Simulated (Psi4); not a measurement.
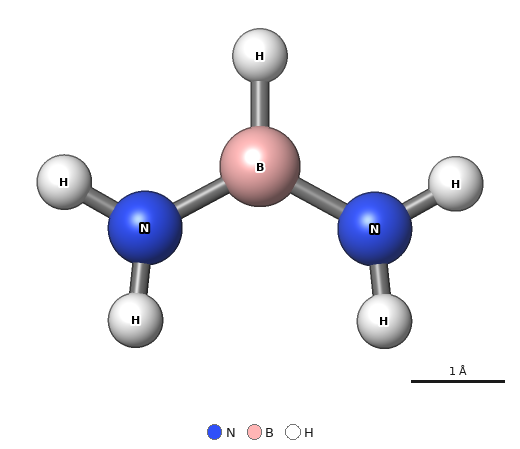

**Figure 1.** The structure (ball-and-stick view, seen on its broad side).

## Single-point calculation of BN₂H₅

System: BN₂H₅, multiplicity 3.
Method: wB97M-V/6-311+G**, UKS (Psi4 1.11).

The geometry is that of the parent species in another charge or spin state. The geometry comes from this level: PBE0-D4/def2-TZVP.

## Input (run.py)
```python
import numpy as np
from ase.calculators.psi4 import Psi4
from ase.io import read

mol = read('bh5n2.xyz')
calc = Psi4(atoms=mol, method='wb97m-v', basis='6-311+G**', memory='1600MB', num_threads=1, charge=0, multiplicity=3, label='bh5n2', reference='uks')
calc.psi4.set_options({'puream': True, 'e_convergence': 1e-09, 'd_convergence': 1e-08, 'scf_type': 'pk', 'dft_radial_points': 99, 'dft_spherical_points': 590, 'maxiter': 100})
mol.calc = calc

print(f'energy: {mol.get_potential_energy():.6f} eV')
```

## File bh5n2.xyz
```
8
BH5N2
N     -0.971000     0.516500    -0.581100
B      0.194200     0.386600     0.200500
N      0.848200    -0.845200     0.401400
H     -1.426800    -0.244500    -1.053400
H     -1.423900     1.400900    -0.713700
H      0.649700     1.368600     0.718000
H      1.676700    -0.919800     0.960900
H      0.545000    -1.720300     0.011600
```

Launch command:
```bash
python run.py
```

## The program's output
```
=> Loading Basis Set <=

    Name: 6-311+G**
    Role: ORBITAL
    Keyword: BASIS

         ---------------------------------------------------------
                                   SCF
                              UKS Reference
                        1 Threads,   1525 MiB Core
         ---------------------------------------------------------

  ==> Geometry <==

    Molecular point group: c1
    Full point group: C1

    Geometry (in Angstrom), charge = 0, multiplicity = 3:

       Center              X                  Y                   Z               Mass
    ------------   -----------------  -----------------  -----------------  -----------------
         N           -0.980971530905     0.527000920670    -0.572333917466    14.003074004430
         B            0.184228469095     0.397100920670     0.209266082534    11.009305360000
         N            0.838228469095    -0.834699079330     0.410166082534    14.003074004430
         H           -1.436771530905    -0.233999079330    -1.044633917466     1.007825032230
         H           -1.433871530905     1.411400920670    -0.704933917466     1.007825032230
         H            0.639728469095     1.379100920670     0.726766082534     1.007825032230
         H            1.666728469095    -0.909299079330     0.969666082534     1.007825032230
         H            0.535028469095    -1.709799079330     0.020366082534     1.007825032230

  Running in c1 symmetry.

  Rotational constants: A =      1.77914  B =      0.30367  C =      0.25940 [cm^-1]
  Rotational constants: A =  53337.33851  B =   9103.90542  C =   7776.56009 [MHz]
  Nuclear repulsion =   68.852594815844668

  Charge       = 0
  Multiplicity = 3
  Electrons    = 24
  Nalpha       = 13
  Nbeta        = 11

  ==> Algorithm <==

  SCF Algorithm Type is PK.
  DIIS enabled.
  MOM disabled.
  Fractional occupation disabled.
  Guess Type is SAD.
  Energy threshold   = 1.00e-09
  Density threshold  = 1.00e-08
  Integral threshold = 1.00e-12

  ==> Primary Basis <==

  Basis Set: 6-311+G**
    Blend: 6-311+G**
    Number of shells: 50
    Number of basis functions: 96
    Number of Cartesian functions: 99
    Spherical Harmonics?: true
    Max angular momentum: 2

  ==> DFT Potential <==

   => LibXC <=

    Version 7.1.2

   => Composite Functional: WB97M-V <=

    wB97M-V Hyb-GGA Exchange-Correlation Functional

    Deriv               =              1
    GGA                 =           TRUE
    Meta                =           TRUE

    Exchange Hybrid     =           TRUE
    MP2 Hybrid          =          FALSE

   => Exchange-Correlation Functionals <=

    1.0000   wB97M-V exchange-correlation functional

   => Exact (HF) Exchange <=

    0.8500            HF,LR [omega = 0.3000]
    0.1500               HF

   => LibXC Density Thresholds  <==

    XC_HYB_MGGA_XC_WB97M_V:  1.00E-13

   => VV10 Non-Local Parameters <=

    VV10 B              =     6.0000E+00
    VV10 C              =     1.0000E-02

   => Molecular Quadrature <=

    Radial Scheme          =       TREUTLER
    Pruning Scheme         =           NONE
    Nuclear Scheme         =       TREUTLER

    Blocking Scheme        =         OCTREE
    BS radius alpha        =              1
    Pruning alpha          =              1
    Radial Points          =             99
    Spherical Points       =            590
    Total Points           =         447556
    Total Blocks           =           3180
    Max Points             =            256
    Max Functions          =             96
    Weights Tolerance      =       1.00E-15

  ==> Integral Setup <==

  Using in-core PK algorithm.
   Calculation information:
      Number of atoms:                   8
      Number of AO shells:              50
      Number of primitives:             87
      Number of atomic orbitals:        99
      Number of basis functions:        96

      Integral cutoff                 1.00e-12
      Number of threads:                 1

  Performing in-core PK
  Using 32524488 doubles for integral storage.
  We computed 778211 shell quartets total.
  Whereas there are 813450 unique shell quartets.

  Computing range-separated integrals for PK
  We computed 778211 wK shell quartets total.
  Whereas there are 813450 wK unique shell quartets.

  ==> DiskJK: Disk-Based J/K Matrices <==

    J tasked:                  Yes
    K tasked:                  Yes
    wK tasked:                 Yes
    Omega:               3.000E-01
    Memory [MiB]:              648
    Schwarz Cutoff:          1E-12

  Cached 16.7% of DFT collocation blocks in 0.431 [GiB].

  Minimum eigenvalue in the overlap matrix is 1.2165105054E-03.
  Reciprocal condition number of the overlap matrix is 1.5136459429E-04.
    Using symmetric orthogonalization.

  ==> Pre-Iterations <==

  SCF Guess: Superposition of Atomic Densities via on-the-fly atomic UHF (no occupation information).

   -------------------------
    Irrep   Nso     Nmo
   -------------------------
     A         96      96
   -------------------------
    Total      96      96
   -------------------------

  ==> Iterations <==

                        Total Energy        Delta E     RMS |[F,P]|

   @UKS iter SAD:  -136.58230993575492   -1.36582e+02   0.00000e+00
   @UKS iter   1:  -136.90687657228870   -3.24567e-01   7.65389e-03 DIIS/ADIIS
   @UKS iter   2:  -136.90318057883832    3.69599e-03   7.71192e-03 DIIS/ADIIS
   @UKS iter   3:  -137.18467530305395   -2.81495e-01   1.19860e-03 DIIS/ADIIS
   @UKS iter   4:  -137.19819700627500   -1.35217e-02   4.74690e-04 DIIS/ADIIS
   @UKS iter   5:  -137.19979325579359   -1.59625e-03   1.23461e-04 DIIS/ADIIS
   @UKS iter   6:  -137.20012792993776   -3.34674e-04   4.83967e-05 DIIS
   @UKS iter   7:  -137.20019499588381   -6.70659e-05   1.60372e-05 DIIS
   @UKS iter   8:  -137.20020295577774   -7.95989e-06   4.33767e-06 DIIS
   @UKS iter   9:  -137.20020353142655   -5.75649e-07   2.41325e-06 DIIS
   @UKS iter  10:  -137.20020359782063   -6.63941e-08   1.17937e-06 DIIS
   @UKS iter  11:  -137.20020363961291   -4.17923e-08   4.71262e-07 DIIS
   @UKS iter  12:  -137.20020366049189   -2.08790e-08   2.39738e-07 DIIS
   @UKS iter  13:  -137.20020366692526   -6.43337e-09   1.46873e-07 DIIS
   @UKS iter  14:  -137.20020366919954   -2.27428e-09   1.38663e-07 DIIS
   @UKS iter  15:  -137.20020367099079   -1.79125e-09   1.40013e-07 DIIS
   @UKS iter  16:  -137.20020367080735    1.83434e-10   1.39658e-07 DIIS
   @UKS iter  17:  -137.20020366857617    2.23119e-09   1.33227e-07 DIIS
   @UKS iter  18:  -137.20020366428417    4.29199e-09   1.15113e-07 DIIS
   @UKS iter  19:  -137.20020366030923    3.97495e-09   7.80435e-08 DIIS
   @UKS iter  20:  -137.20020365884707    1.46215e-09   2.97354e-08 DIIS
   @UKS iter  21:  -137.20020365890798   -6.09077e-11   2.26935e-08 DIIS
   @UKS iter  22:  -137.20020365885139    5.65876e-11   6.97900e-09 DIIS
  Energy and wave function converged.

  ==> Post-Iterations <==

   Electrons on quadrature grid:
      Nalpha   =   12.9999994026 ; deviation = -5.974e-07
      Nbeta    =   11.0000000766 ; deviation = 7.664e-08
      Ntotal   =   23.9999994793 ; deviation = -5.207e-07

   @Spin Contamination Metric:   2.965053770E-02
   @S^2 Expected:                2.000000000E+00
   @S^2 Observed:                2.029650538E+00
   @S   Expected:                1.000000000E+00
   @S   Observed:                1.000000000E+00

    Orbital Energies [Eh]
    ---------------------

    Alpha Occupied:

       1A    -14.614761     2A    -14.614724     3A     -6.961711
       4A     -1.109239     5A     -1.080545     6A     -0.739863
       7A     -0.717896     8A     -0.694480     9A     -0.641090
      10A     -0.548081    11A     -0.503787    12A     -0.485959
      13A     -0.116988

    Alpha Virtual:

      14A      0.013227    15A      0.029398    16A      0.036251
      17A      0.082880    18A      0.102461    19A      0.104841
      20A      0.125194    21A      0.143606    22A      0.149011
      23A      0.149180    24A      0.161604    25A      0.167610
      26A      0.171679    27A      0.214658    28A      0.218647
      29A      0.258415    30A      0.270371    31A      0.373588
      32A      0.375386    33A      0.420718    34A      0.447211
      35A      0.490613    36A      0.533856    37A      0.558158
      38A      0.569486    39A      0.618138    40A      0.651134
      41A      0.677476    42A      0.754891    43A      0.793032
      44A      0.807177    45A      0.817450    46A      0.853555
      47A      0.877300    48A      0.926214    49A      0.956408
      50A      1.054591    51A      1.073403    52A      1.210135
      53A      1.215190    54A      1.217123    55A      1.360923
      56A      1.452667    57A      1.600194    58A      1.632580
      59A      1.645481    60A      1.697991    61A      1.732396
      62A      1.734342    63A      1.796414    64A      1.862315
      65A      1.961719    66A      2.017233    67A      2.074904
      68A      2.103148    69A      2.181277    70A      2.199908
      71A      2.348260    72A      2.353336    73A      2.474675
      74A      2.492419    75A      2.512747    76A      2.517594
      77A      2.572774    78A      2.617198    79A      2.731020
      80A      2.784129    81A      2.795469    82A      2.842242
      83A      2.864148    84A      3.041357    85A      3.045783
      86A      3.138199    87A      3.428845    88A      3.827672
      89A      3.834884    90A      4.570132    91A      4.763712
      92A      4.807286    93A      4.828332    94A     14.912474
      95A     35.941364    96A     35.979795

    Beta Occupied:

       1A    -14.600866     2A    -14.600838     3A     -6.963564
       4A     -1.080141     5A     -1.045611     6A     -0.727456
       7A     -0.704636     8A     -0.678628     9A     -0.624904
      10A     -0.500373    11A     -0.456426

    Beta Virtual:

      12A     -0.168287    13A      0.024795    14A      0.031772
      15A      0.053430    16A      0.062596    17A      0.101132
      18A      0.119822    19A      0.130556    20A      0.155667
      21A      0.166133    22A      0.173773    23A      0.184883
      24A      0.189405    25A      0.198802    26A      0.200346
      27A      0.233997    28A      0.248963    29A      0.275137
      30A      0.300170    31A      0.392193    32A      0.400920
      33A      0.431654    34A      0.473330    35A      0.504373
      36A      0.548389    37A      0.590363    38A      0.594806
      39A      0.641754    40A      0.673958    41A      0.693000
      42A      0.778235    43A      0.839518    44A      0.839567
      45A      0.848936    46A      0.869863    47A      0.891168
      48A      0.939693    49A      0.970315    50A      1.083059
      51A      1.101920    52A      1.225616    53A      1.235873
      54A      1.240353    55A      1.368054    56A      1.462123
      57A      1.613270    58A      1.642811    59A      1.656824
      60A      1.712659    61A      1.736557    62A      1.748883
      63A      1.813489    64A      1.873949    65A      1.960137
      66A      2.028714    67A      2.102084    68A      2.125979
      69A      2.194500    70A      2.220590    71A      2.388897
      72A      2.391803    73A      2.503469    74A      2.512716
      75A      2.551880    76A      2.557968    77A      2.583663
      78A      2.623580    79A      2.745881    80A      2.807603
      81A      2.814396    82A      2.863367    83A      2.889646
      84A      3.079765    85A      3.081677    86A      3.173060
      87A      3.462029    88A      3.903142    89A      3.910564
      90A      4.593723    91A      4.800303    92A      4.841991
      93A      4.851523    94A     14.911435    95A     35.952666
      96A     35.991050

    Final Occupation by Irrep:
              A
    DOCC [    11 ]
    SOCC [     2 ]
    NA   [    13 ]
    NB   [    11 ]

  @UKS Final Energy:  -137.20020365885139

   => Energetics <=

    Nuclear Repulsion Energy =             68.8525948158446681
    One-Electron Energy =                -318.7635785422546064
    Two-Electron Energy =                 126.3355186781428472
    DFT Exchange-Correlation Energy =     -13.7203728596300838
    Empirical Dispersion Energy =           0.0000000000000000
    VV10 Nonlocal Energy =                  0.0956342490457917
    Total Energy =                       -137.2002036588513931

  UHF NO Occupations:
  HONO-2 :   11  A 1.9860835
  HONO-1 :   12  A 1.0000000
  HONO-0 :   13  A 1.0000000
  LUNO+0 :   14  A 0.0139165
  LUNO+1 :   15  A 0.0002915
  LUNO+2 :   16  A 0.0002147
  LUNO+3 :   17  A 0.0001545

Computation Completed

Properties will be evaluated at   0.000000,   0.000000,   0.000000 [a0]

Properties computed using the SCF density matrix

 Multipole Moments:

 ------------------------------------------------------------------------------------
     Multipole            Electronic (a.u.)      Nuclear  (a.u.)        Total (a.u.)
 ------------------------------------------------------------------------------------

 L = 1.  Multiply by 2.5417464519 to convert [e a0] to [Debye]
 Dipole X            :          0.6589556           -0.2026103            0.4563453
 Dipole Y            :          1.4250406           -0.4364850            0.9885557
 Dipole Z            :          0.7492354           -0.2298172            0.5194182
 Magnitude           :                                                    1.2063534

 ------------------------------------------------------------------------------------

	total time  =        253 seconds =       4.22 minutes
```

## Standard output
```
energy: -3733.407704 eV
```

## Results in brief

| quantity | value |
| --- | --- |
| outcome | converged |
| total energy | −137.200204 hartree |
| basis functions | 96 |
| ⟨S²⟩ | 2.030 |
| dipole moment | 3.07 D |
| hardware | 1 thread of Intel Xeon (Granite Rapids), 32 GiB of memory available, shared host |
| wall time | 4.2 min |
| peak memory | 0.94 GiB |
